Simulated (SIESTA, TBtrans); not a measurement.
# Green-function transport: 5 layers of LiF(001) between ordered CoFe, Fe at both faces (100) leads (relaxed at zero bias, lead layers held), part 2 of 5

Which level of theory is enough for the transmission of 5 layers of LiF(001) between ordered CoFe, Fe at both faces (100) leads (relaxed at zero bias, lead layers held)? The current runs along the third cell vector; the first and last atoms are layers of the leads.

SIESTA 5.4.2 and TBtrans 5.4.2; PBE, numerical atomic orbitals (DZP), PseudoDojo norm-conserving files converted to PSML; other levels are named step by step (the session's first sound run).

So far. Step 2 (Relaxation with the leads held): The path lists 4 of the run's 5 geometries; the energy of the last one is missing from the table. From the first geometry to the last the energy changes by -0.0719 eV.

### Step 3. The electrode

This step: PBE, numerical atomic orbitals (DZP), PseudoDojo norm-conserving files converted to PSML; periodic bulk run (SIESTA 5.4.2).

System of this step: principal layer of the lead. The cell holds 6 atoms: 3 Co and 3 Fe. Cell: a = 2.857 Å, b = 2.857 Å, c = 8.571 Å, α = 90.0°, β = 90.0°, γ = 90.0°. The structure's axis is c.

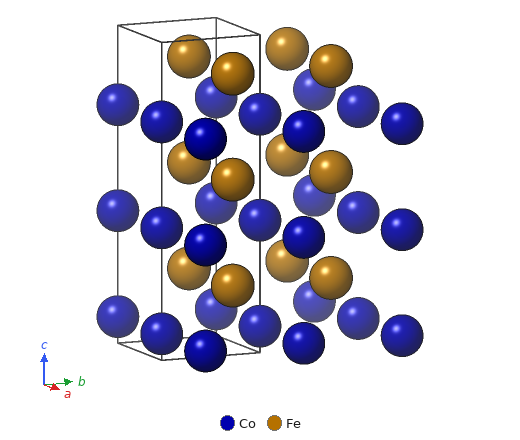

The cell of this step (cobalt blue, iron orange). 2×2×1 cells are drawn. Some periodic images of atoms are drawn too.

The half-infinite leads enter through self-energies, which come from the Hamiltonian of one bulk principal layer. This run also gives the lead's Fermi level, to which the junction is matched.

Contents of ELEC.fdf:

```
SystemLabel ELEC
NumberOfAtoms 6
NumberOfSpecies 4
%block ChemicalSpeciesLabel
  1 27 Co
  2 26 Fe
  3 9 F
  4 3 Li
%endblock ChemicalSpeciesLabel
LatticeConstant 1.0 Ang
%block LatticeVectors
  2.857000 0.000000 0.000000
  0.000000 2.857000 0.000000
  0.000000 0.000000 8.571000
%endblock LatticeVectors
AtomicCoordinatesFormat Ang
%block AtomicCoordinatesAndAtomicSpecies
  0.000000 0.000000 0.714250 1
  1.428500 1.428500 2.142750 2
  0.000000 0.000000 3.571250 1
  1.428500 1.428500 4.999750 2
  0.000000 0.000000 6.428250 1
  1.428500 1.428500 7.856750 2
%endblock AtomicCoordinatesAndAtomicSpecies
%block DM.InitSpin
  1 1.80
  2 2.60
  3 1.80
  4 2.60
  5 1.80
  6 2.60
%endblock DM.InitSpin
XC.Functional GGA
XC.Authors PBE
PAO.BasisSize DZP
PAO.EnergyShift 0.01 Ry
PAO.SplitNorm 0.15
Mesh.Cutoff 300 Ry
ElectronicTemperature 300 K
Spin polarized
MaxSCFIterations 200
SCF.MustConverge true
SCF.DM.Tolerance 0.0001
SCF.H.Tolerance 0.001 eV
SCF.Mixer.Method Pulay
SCF.Mixer.Weight 0.05
SCF.Mixer.History 10
WriteMullikenPop 1
PAO.Polarization.NonPerturbative true
%block kgrid.MonkhorstPack
  10 0 0 0.0
  0 10 0 0.0
  0 0 12 0.0
%endblock kgrid.MonkhorstPack
Diag.ParallelOverK true
TS.HS.Save true
TS.DE.Save true
```

On the command line:

```sh
OMP_NUM_THREADS=1 mpirun -n 4 siesta ELEC.fdf > periodic.lead.out
```

Output:

```text
[set-up: chosen lines alone; mixer, timer, moment and ruler lines and repeats of a warning are left out throughout]
                           *  WELCOME TO SIESTA  *
reinit: Reading from file ELEC.fdf
reinit: System Label: ELEC
Semicore shell(s) with  8 electrons included in the valence for Co
Semicore shell(s) with  8 electrons included in the valence for Fe
Semicore shell(s) with  2 electrons included in the valence for Li
%block PAO.Basis                 # Define Basis set
# WARNING: This information might be incomplete!
Co                    5                    # Species label, number of l-shells
 n=3   0   1                         # n, l, Nzeta
   2.290
   1.000
 n=4   0   2                         # n, l, Nzeta
   6.393      4.640
   1.000      1.000
 n=3   1   1                         # n, l, Nzeta
   2.537
   1.000
 n=4   1   1                         # n, l, Nzeta
   6.393
   1.000
 n=3   2   2                         # n, l, Nzeta
   3.921      2.439
   1.000      1.000
Fe                    5                    # Species label, number of l-shells
 n=3   0   1                         # n, l, Nzeta
   2.379
   1.000
 n=4   0   2                         # n, l, Nzeta
   6.575      4.796
   1.000      1.000
 n=3   1   1                         # n, l, Nzeta
   2.635
   1.000
 n=4   1   1                         # n, l, Nzeta
   6.575
   1.000
 n=3   2   2                         # n, l, Nzeta
   4.098      2.575
   1.000      1.000
F                     3                    # Species label, number of l-shells
 n=2   0   2                         # n, l, Nzeta
   3.215      2.050
   1.000      1.000
 n=2   1   2                         # n, l, Nzeta
   3.929      2.489
   1.000      1.000
 n=3   2   1                         # n, l, Nzeta
   3.929
   1.000
Li                    3                    # Species label, number of l-shells
 n=1   0   1                         # n, l, Nzeta
   2.447
   1.000
 n=2   0   2                         # n, l, Nzeta
   8.986      6.783
   1.000      1.000
 n=2   1   1                         # n, l, Nzeta
   8.986
   1.000
%endblock PAO.Basis
siesta: System type = bulk
initatomlists: Number of atoms, orbitals, and projectors:      6   114   108
redata: Spin configuration                          = collinear
redata: Mesh Cutoff                                 =   300.0000 Ry
redata: Max. number of SCF Iter                     =      200
Total number of electrons:    99.000000
siesta: k-grid: Number of k-points = 660
Attempting to read DM from file... Failed...
InitMesh: MESH = 30 x 30 x 90 = 81000
InitMesh: Mesh cutoff (required, used) =   300.000   304.736 Ry
[...]
iscf     Eharris(eV)        E_KS(eV)     FreeEng(eV)     dDmax    Ef(eV) dHmax(eV)
   scf:    1   -22648.617837   -22699.162567   -22699.171494  0.624144 -1.592092 15.077845
   scf:    2   -22710.876692   -22705.548266   -22705.557175  0.075113 -1.923840 10.775844
   scf:    3   -22721.283929   -22714.479311   -22714.488351  0.166903 -2.760389  7.239078
   scf:    4   -22720.404790   -22719.046419   -22719.055887  0.176059 -3.902819  0.433648
   scf:    5   -22719.002016   -22719.048084   -22719.057400  0.015869 -3.839229  0.818170
   scf:    6   -22719.214407   -22719.144905   -22719.153387  0.055373 -3.778981  0.276271
   scf:    7   -22719.153222   -22719.151033   -22719.159501  0.002804 -3.784052  0.080450
   scf:    8   -22719.129988   -22719.144880   -22719.153116  0.007463 -3.772074  0.305983
   scf:    9   -22719.145404   -22719.152385   -22719.160588  0.004854 -3.786022  0.110409
   scf:   10   -22719.153694   -22719.153527   -22719.161760  0.001749 -3.782825  0.006376
   scf:   11   -22719.153727   -22719.153617   -22719.161791  0.001178 -3.779878  0.005280
   scf:   12   -22719.153602   -22719.153612   -22719.161794  0.000246 -3.779827  0.004462
   scf:   13   -22719.153617   -22719.153614   -22719.161793  0.000091 -3.779852  0.004692
   scf:   14   -22719.153615   -22719.153615   -22719.161795  0.000041 -3.780135  0.001105
   scf:   15   -22719.153617   -22719.153616   -22719.161795  0.000021 -3.780087  0.000258
SCF Convergence by DM+H criterion
max |DM_out - DM_in|         :     0.0000207988
max |H_out - H_in|      (eV) :     0.0002581926
SCF cycle converged after 15 iterations
[...]
siesta: E_KS(eV) =           -22719.1536
[...]
Max    0.000000    constrained
[...]
siesta: Final energy (eV):
siesta:  Band Struct. =   -3644.181252
siesta:       Kinetic =   10247.347687
siesta:       Hartree =    5730.876863
siesta:         Edftu =       0.000000
siesta:       Eso     =       0.000000
siesta:    Ext. field =       0.000000
siesta:         Exch. =   -3558.206457
siesta:         Corr. =    -183.475103
siesta:     Bulk bias =       0.000000
siesta:   Exch.-corr. =   -3741.681560
siesta:  Ion-electron =  -22177.982012
siesta:       Ion-ion =  -12777.714595
siesta:       Ekinion =       0.000000
siesta: D3 dispersion =       0.000000
siesta:         Total =  -22719.153616
siesta:         Fermi =      -3.780087
[...]
WARNING: BASIS_ENTHALPY and BASIS_HARRIS_ENTHALPY files are deprecated. They will be removed in future releases.
[...]
Mulliken Atomic Populations:
Atom #   charge [q] valence [e]      Sz [e]  Species
     1    -0.008506   17.008506    1.734920  Co
     2     0.008506   15.991494    2.919109  Fe
     3    -0.008506   17.008506    1.734920  Co
     4     0.008506   15.991494    2.919109  Fe
     5    -0.008506   17.008506    1.734920  Co
     6     0.008506   15.991494    2.919109  Fe
-------------------------------------------
 Total     0.000000               13.962087
[...]
Job completed
Job completed
```

The job ended after 70 s (4 MPI ranks of Arm Neoverse V1, shared host; peak memory 0.81 GiB).

Numbers from this step:

```
free energy                                    : -22719.1618 eV
Fermi energy                                   : -3.780 eV
orbitals                                       : 114
largest coupling past the next principal layer : 0 eV
```

Mulliken moment by atom:

```
atom  Mulliken moment (μB)
 Co1                  1.74
 Fe2                  2.92
 Co3                  1.74
 Fe4                  2.92
 Co5                  1.74
 Fe6                  2.92
```

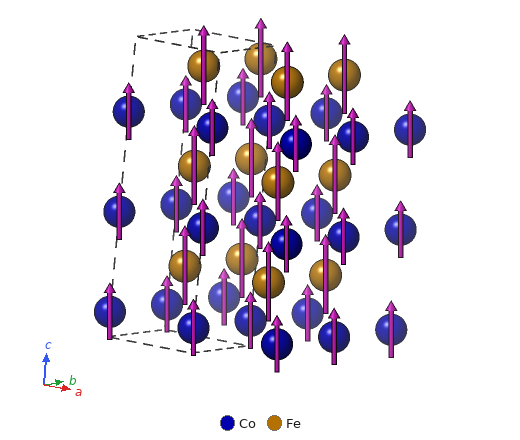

Mulliken moment as arrows, the longest 2.92 μB. Up and down stand for the sign. Arrows give size and sign along the axis of quantisation, drawn up and down the page. 2×2×1 cells are drawn. Some periodic images of atoms are drawn too.

SIESTA lists orbital radii in bohr. The longest on the lead's atoms, 6.58 bohr, is 3.48 Å, so two such orbitals overlap up to 6.96 Å; the nearest atoms of layers two apart are 10.20 Å apart. The projectors of the pseudopotentials let the Hamiltonian reach a little farther than the overlap.

The open system couples each principal layer to its neighbours alone. The stored Hamiltonian has no element past the next layer.

(Part 2 of 5 ends here.)

[Logs are printed without paths, hosts, clocks, repeated set-up lines and the standing remarks that a program may print on its own settings, such as how far it seeks lower states.]

[Hosts, paths, dates, database ids (printed as entryN), source tags and the programs' standing remarks are cut or masked in the printed files.]

[The hand estimate by Mott's formula is printed only where it lies within 25 % of the full integral.]
